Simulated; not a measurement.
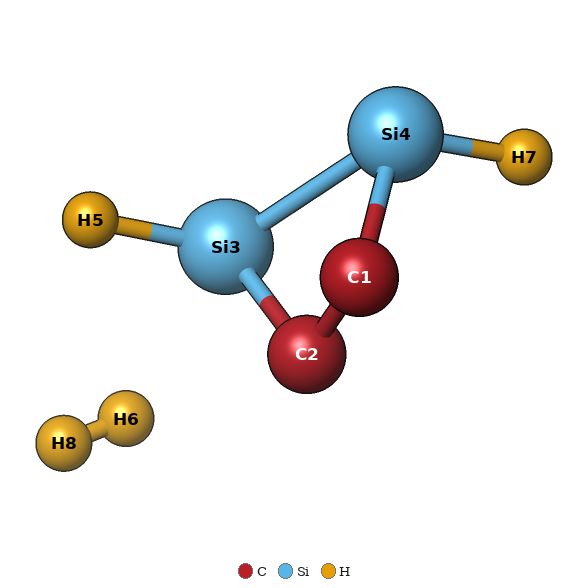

The computed structure is the end point of a PBE-D4/def2-SVP optimisation. No frequency run is at hand to confirm it as a minimum.

Give these bond angles: C2–C1–Si4, C1–C2–Si3, C2–Si3–Si4, C2–Si3–H5, Si4–Si3–H5, C1–Si4–Si3, C1–Si4–H7, Si3–Si4–H7.

```tsv
angle	degrees
C2–C1–Si4	101.4
C1–C2–Si3	104.4
C2–Si3–Si4	71.5
C2–Si3–H5	109.3
Si4–Si3–H5	119.2
C1–Si4–Si3	72.3
C1–Si4–H7	108.1
Si3–Si4–H7	114.3
```

Timing: the calculation behind this (8 atoms in its input) took 30 s (wall time) on 2 threads of Arm Neoverse V2. The host was shared, and the program was a development build.
